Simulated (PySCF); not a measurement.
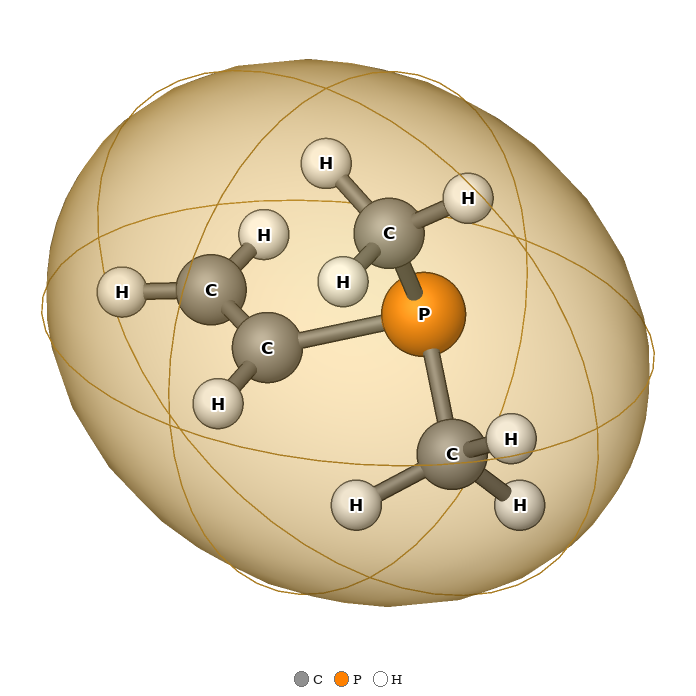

The ellipsoid shows the static dipole polarisability: its half-axes are proportional to the principal values. Geometry: a distorted geometry made from a computed GFN2-xTB structure, not a minimum. Computed with B3LYP/def2-SVPD (PySCF 2.14.0).

Give the principal values, the mean and the anisotropy.

Principal values 73.8, 80.5, 104.1 bohr³; mean 86.1 bohr³ (12.77 Å³); anisotropy 27.6 bohr³, so the longest axis is 1.41 times the shortest.

Timing: the TDDFT B3LYP/def2-SVPD run behind this (14 atoms in its input) needed 21 s of wall time on one thread of Arm Neoverse V1, with a peak memory of 0.74 GiB. The host was shared with other jobs, which can slow a run.
